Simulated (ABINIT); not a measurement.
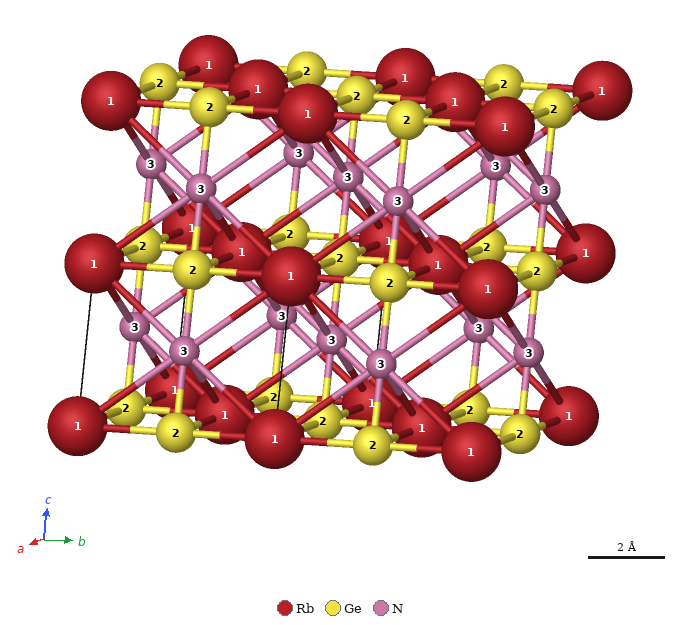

**Figure 1.** The input geometry (ball-and-stick view of the cell 2 times as large as that of the calculation, set on its symmetry axes, repeated 1 × 2 × 2, seen slightly off an axis; atoms are numbered from 1 in the order of the input). An atom can appear more than once, as a periodic image. Near neighbours in the periodic cell (some may lie outside the picture): Rb has 4 Ge at 2.82 to 3.31 Å and 6 N at 3.45 to 3.56 Å; Ge has 2 N at 2.17 Å and 4 Rb at 2.82 to 3.31 Å; N has 2 Ge at 2.17 Å and 6 Rb at 3.45 to 3.56 Å.

Geometry relaxation of RbGeN (part 1 of 3)

System: RbGeN (C2/m, 3 atoms in the cell).
Method: Kohn-Sham DFT of a periodic cell, PBE, SG15 NC PBE v1.2 (ABINIT 10.8.3).

The structure was built on a prototype by a generator; it need not be a known phase. The run did not end well.

### Input
```
# Pseudopotentials
pp_dirpath "./"
pseudos "Rb_ONCV_PBE-1.2.upf, Ge_ONCV_PBE-1.2.upf, N_ONCV_PBE-1.2.upf"

# Structure
acell 3*1.0
rprim
     6.2571215309    -5.3314409651     0.0000000000
     6.2571215309     5.3314409651     0.0000000000
    -2.1513483320     0.0000000000     7.9053848386
ntypat 3
znucl 37 32 7
natom 3
typat 1 2 3
chkprim 0
chksymtnons 0
tolsym 1.0e-6
xred
            0.0            0.0            0.0
            1/2            1/2            0.0
            1/2            1/2            1/2

# Plane-wave basis
ecut 40.0
ecutsm 0.5

# k points
kptopt 1
ngkpt 4 4 5
nshiftk 1
shiftk 0.0 0.0 0.0

# Exchange and correlation
ixc 11

# Bands and occupations
nband 18
occopt 3
tsmear 0.00183747

# SCF cycle
nstep 80
tolvrs 1.0e-12

# Output
iomode 3
prteig 0
prtebands 0
prtwf 0
prtden 0

# Relaxation
ionmov 2
optcell 2
ntime 50
tolmxf 2.0e-5
dilatmx 1.08
```

Launched with:
```bash
abinit run.abi > log 2>&1
```

### The program's output
```
.Version 10.8.3 of ABINIT
 Symmetries : space group C2/m (# 12); Bravais mC (1-face-center monocl.)
================================================================================
 Values of the parameters that define the memory need of the present run
     intxc =       0    ionmov =       2      iscf =       7    lmnmax =       6
     lnmax =       6     mgfft =      54  mpssoang =       3    mqgrid =    3001
     natom =       3  nloc_mem =       1    nspden =       1   nspinor =       1
    nsppol =       1      nsym =       4    n1xccc =       0    ntypat =       3
    occopt =       3   xclevel =       2
       mpw =        8067          nfft =      157464          nkpt =          27
================================================================================
================================================================================

--------------------------------------------------------------------------------
------------- Echo of variables that govern the present computation ------------
--------------------------------------------------------------------------------
 -outvars: echo values of preprocessed input variables --------
            acell      1.0000000000E+00  1.0000000000E+00  1.0000000000E+00 Bohr
              amu      8.54678000E+01  7.26100000E+01  1.40067400E+01
          chkprim           0
      chksymtnons           0
          dilatmx      1.08000000E+00
             ecut      4.00000000E+01 Hartree
           ecutsm      5.00000000E-01 Hartree
           ionmov           2
              ixc          11
         kptrlatt        4    0    0      0    4    0      0    0    5
          kptrlen      3.28818084E+01
            natom           3
            nband          18
            ngfft          54      54      54
             nkpt          27
            nstep          80
             nsym           4
            ntime          50
           ntypat           3
           occopt           3
          optcell           2
           prtden           0
        prtebands           0
           prteig           0
            prtwf           0
            rprim      6.2571215309E+00 -5.3314409651E+00  0.0000000000E+00
                       6.2571215309E+00  5.3314409651E+00  0.0000000000E+00
                      -2.1513483320E+00  0.0000000000E+00  7.9053848386E+00
          spgroup          12
           tolmxf      2.00000000E-05
           tolsym      1.00000000E-06
           tolvrs      1.00000000E-12
           tsmear      1.83747000E-03 Hartree
            typat      1  2  3
           xangst      0.0000000000E+00  0.0000000000E+00  0.0000000000E+00
                       3.3111261178E+00  0.0000000000E+00  0.0000000000E+00
                       2.7419038631E+00  0.0000000000E+00  2.0916747486E+00
            xcart      0.0000000000E+00  0.0000000000E+00  0.0000000000E+00
                       6.2571215309E+00  0.0000000000E+00  0.0000000000E+00
                       5.1814473649E+00  0.0000000000E+00  3.9526924193E+00
             xred      0.0000000000E+00  0.0000000000E+00  0.0000000000E+00
                       5.0000000000E-01  5.0000000000E-01  0.0000000000E+00
                       5.0000000000E-01  5.0000000000E-01  5.0000000000E-01
            znucl       37.00000   32.00000    7.00000

================================================================================

 chkinp: Checking input parameters for consistency.

================================================================================
== DATASET  1 ==================================================================

--- !DatasetInfo
iteration_state: {dtset: 1, }
dimensions: {natom: 3, nkpt: 27, mband: 18, nsppol: 1, nspinor: 1, nspden: 1, mpw: 8067, }
cutoff_energies: {ecut:  40.0, pawecutdg:  -1.0, }
electrons: {nelect:   2.80000000E+01, charge:   0.00000000E+00, occopt:   3.00000000E+00, tsmear:   1.83747000E-03, }
meta: {optdriver: 0, ionmov: 2, optcell: 2, iscf: 7, paral_kgb: 0, }
...

 Exchange-correlation functional for the present dataset will be:
  GGA: Perdew-Burke-Ernzerhof functional - ixc=11
  J.P.Perdew, K.Burke, M.Ernzerhof, PRL 77, 3865 (1996)

 Real(R)+Recip(G) space primitive vectors, cartesian coordinates (Bohr,Bohr^-1):
 R(1)=  6.2571215 -5.3314410  0.0000000  G(1)=  0.0799089 -0.0937833  0.0217462
 R(2)=  6.2571215  5.3314410  0.0000000  G(2)=  0.0799089  0.0937833  0.0217462
 R(3)= -2.1513483  0.0000000  7.9053848  G(3)=  0.0000000  0.0000000  0.1264961
 Unit cell volume ucvol=  5.2743896E+02 bohr^3
 Angles (23,13,12)=  1.01529492E+02  1.01529492E+02  8.08659568E+01 degrees

 getcut: wavevector=  0.0000  0.0000  0.0000  ngfft=  54  54  54
         ecut(hartree)=     46.656   => boxcut(ratio)=   2.13668

--- Pseudopotential description ------------------------------------------------
- pspini: atom type   1  psp file is ./Rb_ONCV_PBE-1.2.upf
  37.00000   9.00000  150105                  znucl, zion, pspdat
12 -101130 2 -1 602                           pspcod,pspxc,lmax,lloc,mmax
     nproj     2     2     2

- pspini: atom type   2  psp file is ./Ge_ONCV_PBE-1.2.upf
  32.00000  14.00000  150105                  znucl, zion, pspdat
12 -101130 2 -1 602                           pspcod,pspxc,lmax,lloc,mmax
     nproj     2     2     2

- pspini: atom type   3  psp file is ./N_ONCV_PBE-1.2.upf
   7.00000   5.00000  150105                  znucl, zion, pspdat
12 -101130 1 -1 602                           pspcod,pspxc,lmax,lloc,mmax
     nproj     2     2     0

   2.32293769E+03                                ecore*ucvol(ha*bohr**3)
--------------------------------------------------------------------------------

================================================================================

=== [ionmov= 2] Broyden-Fletcher-Goldfarb-Shanno method (forces)
================================================================================

--- Iteration: ( 1/50) Internal Cycle: (1/1)
--------------------------------------------------------------------------------

---SELF-CONSISTENT-FIELD CONVERGENCE--------------------------------------------

--- !BeginCycle
iteration_state: {dtset: 1, itime: 1, icycle: 1, }
solver: {iscf: 7, nstep: 80, nline: 4, wfoptalg: 0, }
tolerances: {tolvrs: 1.00E-12, }
...

     iter   Etot(hartree)      deltaE(h)  residm     vres2
 ETOT  1  -104.22561821704    -1.042E+02 6.642E-01 1.115E+03
 ETOT  2  -104.59258532441    -3.670E-01 3.558E-02 3.699E+03
 ETOT  3  -104.99423633296    -4.017E-01 1.082E-02 8.129E+02
 ETOT  4  -105.00210823642    -7.872E-03 4.565E-02 7.704E+02
 ETOT  5  -104.99752336733     4.585E-03 1.034E-02 8.036E+02
 ETOT  6  -104.90172344994     9.580E-02 9.504E-04 1.544E+03
 ETOT  7  -105.01993080267    -1.182E-01 3.540E-03 4.922E+02
 ETOT  8  -104.90557385364     1.144E-01 1.500E-03 1.370E+03
 ETOT  9  -104.92858771914    -2.301E-02 6.251E-04 1.171E+03
 ETOT 10  -105.01822686549    -8.964E-02 3.551E-04 4.920E+02
 ETOT 11  -105.03270808374    -1.448E-02 1.198E-04 3.868E+02
 ETOT 12  -105.08600702654    -5.330E-02 1.569E-03 3.993E-01
 ETOT 13  -105.08603070685    -2.368E-05 7.761E-05 2.617E-01
 ETOT 14  -105.08603022739     4.795E-07 5.075E-05 1.721E-01
 ETOT 15  -105.08604821803    -1.799E-05 1.765E-05 4.671E-02
 ETOT 16  -105.08605475264    -6.535E-06 9.444E-06 8.767E-04
 ETOT 17  -105.08605487563    -1.230E-07 5.353E-06 8.913E-05
 ETOT 18  -105.08605488544    -9.817E-09 4.693E-06 1.927E-05
 ETOT 19  -105.08605488828    -2.836E-09 2.096E-06 2.930E-08
 ETOT 20  -105.08605488828     1.805E-12 2.444E-06 1.374E-09
 ETOT 21  -105.08605488828    -2.927E-12 1.244E-06 9.462E-11
 ETOT 22  -105.08605488828     1.137E-12 1.450E-06 1.075E-11
 ETOT 23  -105.08605488828    -1.137E-12 7.540E-07 9.407E-14

 At SCF step   23       vres2   =  9.41E-14 < tolvrs=  1.00E-12 =>converged.

 Cartesian components of stress tensor (hartree/bohr^3)
  sigma(1 1)= -9.70576517E-05  sigma(3 2)=  0.00000000E+00
  sigma(2 2)= -5.58417505E-04  sigma(3 1)= -1.64921862E-04
  sigma(3 3)=  7.60841877E-04  sigma(2 1)=  0.00000000E+00

--- !ResultsGS
iteration_state: {dtset: 1, itime: 1, icycle: 1, }
comment   : Summary of ground state results
lattice_vectors:
- [  6.2571215,  -5.3314410,   0.0000000, ]
- [  6.2571215,   5.3314410,   0.0000000, ]
- [ -2.1513483,   0.0000000,   7.9053848, ]
lattice_lengths: [   8.22045,    8.22045,    8.19289, ]
lattice_angles: [101.529, 101.529,  80.866, ] # degrees, (23, 13, 12)
lattice_volume:   5.2743896E+02
convergence: {deltae: -1.137E-12, res2:  9.407E-14, residm:  7.540E-07, diffor: null, }
etotal    :  -1.05086055E+02
entropy   :   0.00000000E+00
fermie    :   6.94819365E-02
cartesian_stress_tensor: # hartree/bohr^3
- [ -9.70576517E-05,   0.00000000E+00,  -1.64921862E-04, ]
- [  0.00000000E+00,  -5.58417505E-04,   0.00000000E+00, ]
- [ -1.64921862E-04,   0.00000000E+00,   7.60841877E-04, ]
pressure_GPa:  -1.0333E+00
xred      :
- [  0.0000E+00,   0.0000E+00,   0.0000E+00, Rb]
- [  5.0000E-01,   5.0000E-01,   0.0000E+00, Ge]
- [  5.0000E-01,   5.0000E-01,   5.0000E-01,  N]
cartesian_forces: # hartree/bohr
- [ -0.00000000E+00,  -0.00000000E+00,  -0.00000000E+00, ]
- [ -0.00000000E+00,  -0.00000000E+00,  -0.00000000E+00, ]
- [ -0.00000000E+00,  -0.00000000E+00,  -0.00000000E+00, ]
force_length_stats: {min:   0.00000000E+00, max:   0.00000000E+00, mean:   0.00000000E+00, }
...

 Integrated electronic density in atomic spheres:
 ------------------------------------------------
 Atom  Sphere_radius  Integrated_density
    1        2.00000          6.04616023
    2        2.00000         11.44695318
    3        2.00000          4.60996451

---OUTPUT-----------------------------------------------------------------------

 Cartesian coordinates (xcart) [bohr]
  0.00000000000000E+00  0.00000000000000E+00  0.00000000000000E+00
  6.25712153090000E+00  0.00000000000000E+00  0.00000000000000E+00
  5.18144736490000E+00  0.00000000000000E+00  3.95269241930000E+00
 Reduced coordinates (xred)
  0.00000000000000E+00  0.00000000000000E+00  0.00000000000000E+00
  5.00000000000000E-01  5.00000000000000E-01  0.00000000000000E+00
  5.00000000000000E-01  5.00000000000000E-01  5.00000000000000E-01
 Cartesian forces (fcart) [Ha/bohr]; max,rms= 0.00000E+00 0.00000E+00 (free atoms)
 -0.00000000000000E+00 -0.00000000000000E+00 -0.00000000000000E+00
 -0.00000000000000E+00 -0.00000000000000E+00 -0.00000000000000E+00
 -0.00000000000000E+00 -0.00000000000000E+00 -0.00000000000000E+00
 Gradient of E wrt nuclear positions in reduced coordinates (gred)
  0.00000000000000E+00  0.00000000000000E+00 -0.00000000000000E+00
  0.00000000000000E+00  0.00000000000000E+00 -0.00000000000000E+00
  0.00000000000000E+00  0.00000000000000E+00 -0.00000000000000E+00
 Scale of Primitive Cell (acell) [bohr]
  1.00000000000000E+00  1.00000000000000E+00  1.00000000000000E+00
 Real space primitive translations (rprimd) [bohr]
  6.25712153090000E+00 -5.33144096510000E+00  0.00000000000000E+00
  6.25712153090000E+00  5.33144096510000E+00  0.00000000000000E+00
 -2.15134833200000E+00  0.00000000000000E+00  7.90538483860000E+00
 Unitary Cell Volume (ucvol) [Bohr^3]=  5.27438960811619E+02
 Angles (23,13,12)= [degrees]
  1.01529491825055E+02  1.01529491825055E+02  8.08659568073897E+01
 Lengths [Bohr]
  8.22045209321232E+00  8.22045209321232E+00  8.19288771386292E+00
 Stress tensor in cartesian coordinates (strten) [Ha/bohr^3]
 -9.70576516680314E-05  0.00000000000000E+00 -1.64921862330931E-04
  0.00000000000000E+00 -5.58417504549457E-04  0.00000000000000E+00
 -1.64921862330931E-04  0.00000000000000E+00  7.60841876665419E-04
 Total energy (etotal) [Ha]= -1.05086054888281E+02

--- Iteration: ( 2/50) Internal Cycle: (1/1)
--------------------------------------------------------------------------------

---SELF-CONSISTENT-FIELD CONVERGENCE--------------------------------------------

--- !BeginCycle
iteration_state: {dtset: 1, itime: 2, icycle: 1, }
solver: {iscf: 7, nstep: 80, nline: 4, wfoptalg: 0, }
tolerances: {tolvrs: 1.00E-12, }
...

     iter   Etot(hartree)      deltaE(h)  residm     vres2
 ETOT  1  -105.05527514212    -1.051E+02 1.571E+02 4.023E+02
 ETOT  2  -104.81693885895     2.383E-01 5.403E-01 2.160E+03
 ETOT  3  -105.09969612910    -2.828E-01 1.675E-02 1.264E+01
 ETOT  4  -105.10120344580    -1.507E-03 2.791E-02 3.767E-01
 ETOT  5  -105.10119827861     5.167E-06 2.151E-03 2.312E-01
 ETOT  6  -105.10122567334    -2.739E-05 8.052E-04 3.958E-03
 ETOT  7  -105.10122576776    -9.442E-08 7.236E-04 4.565E-04
 ETOT  8  -105.10122580838    -4.062E-08 7.077E-04 2.518E-05
 ETOT  9  -105.10122581084    -2.465E-09 1.571E-03 6.339E-07
 ETOT 10  -105.10122581087    -2.501E-11 1.252E-03 6.399E-08
 ETOT 11  -105.10122581087    -5.286E-12 1.843E-03 1.212E-09
 ETOT 12  -105.10122581087     1.648E-12 2.484E-03 2.905E-11
 ETOT 13  -105.10122581088    -3.098E-12 1.038E-03 5.653E-12
 ETOT 14  -105.10122581087     2.629E-12 5.416E-04 1.700E-13

 At SCF step   14       vres2   =  1.70E-13 < tolvrs=  1.00E-12 =>converged.

 Cartesian components of stress tensor (hartree/bohr^3)
  sigma(1 1)= -8.64930662E-05  sigma(3 2)=  0.00000000E+00
  sigma(2 2)= -4.92288639E-04  sigma(3 1)= -1.47996671E-04
  sigma(3 3)=  6.76411294E-04  sigma(2 1)=  0.00000000E+00

--- !ResultsGS
iteration_state: {dtset: 1, itime: 2, icycle: 1, }
comment   : Summary of ground state results
lattice_vectors:
- [  6.2753406,  -5.4207561,   0.0619162, ]
- [  6.2753406,   5.4207561,   0.0619162, ]
- [ -2.0793862,   0.0000000,   7.7036541, ]
lattice_lengths: [   8.29267,    8.29267,    7.97936, ]
lattice_angles: [100.952, 100.952,  81.639, ] # degrees, (23, 13, 12)
lattice_volume:   5.2550762E+02
convergence: {deltae:  2.629E-12, res2:  1.700E-13, residm:  5.416E-04, diffor: null, }
etotal    :  -1.05101226E+02
entropy   :   0.00000000E+00
fermie    :   7.51590550E-02
cartesian_stress_tensor: # hartree/bohr^3
- [ -8.64930662E-05,   0.00000000E+00,  -1.47996671E-04, ]
- [  0.00000000E+00,  -4.92288639E-04,   0.00000000E+00, ]
- [ -1.47996671E-04,   0.00000000E+00,   6.76411294E-04, ]
pressure_GPa:  -9.5745E-01
xred      :
- [  0.0000E+00,   0.0000E+00,   0.0000E+00, Rb]
- [  5.0000E-01,   5.0000E-01,   0.0000E+00, Ge]
- [  5.0000E-01,   5.0000E-01,   5.0000E-01,  N]
cartesian_forces: # hartree/bohr
- [ -0.00000000E+00,  -0.00000000E+00,  -0.00000000E+00, ]
- [ -0.00000000E+00,  -0.00000000E+00,  -0.00000000E+00, ]
- [ -0.00000000E+00,  -0.00000000E+00,  -0.00000000E+00, ]
force_length_stats: {min:   0.00000000E+00, max:   0.00000000E+00, mean:   0.00000000E+00, }
...

 Integrated electronic density in atomic spheres:
 ------------------------------------------------
 Atom  Sphere_radius  Integrated_density
    1        2.00000          6.03579592
    2        2.00000         11.44979603
    3        2.00000          4.64860101

---OUTPUT-----------------------------------------------------------------------
```

Run time: the PBE cell relaxation behind this (3 atoms in its input) lasted 10 min of wall time on one thread of Intel Xeon 6975P-C (Granite Rapids). The host was shared, so the time is rough.
